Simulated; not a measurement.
System: the rutherfordium ion Rf⁺, configuration [Rn] 5f14 6d1 7s2 (high spin). It is put inside a hard spherical wall of varying radius. The calculation used the in-house radial solver at this level: scalar-relativistic Kohn-Sham, PBE, spin-polarised, spherical densities, point nucleus. Wanted, and plotted below: the outer orbital energies (spin up), on a scale that is linear within ±10 eV and logarithmic beyond.

The levels rise as the wall closes in: 6d↑ goes from −9.63 eV at 20 bohr to 239.4 eV at 1.5 bohr and passes zero between 5 and 3.5 bohr. On compression 6d↑ drops below 7s↑ between 5 and 3.5 bohr and 5f↑ drops below 6p↑ between 2 and 1.5 bohr; in each crossing pair the level of higher l rises less. The fastest to rise is 7p↑ (by 559.8 eV), the slowest 5f↑ (by 138.1 eV): the wall presses hardest on the most extended orbitals.

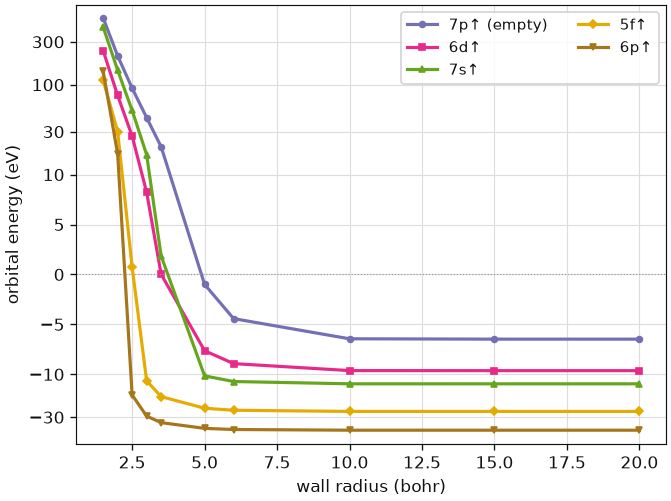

Time and hardware: 10 timed runs behind this needed 0.4 to 0.48 s of wall time each (median 0.43 s), on one thread (processor not recorded).
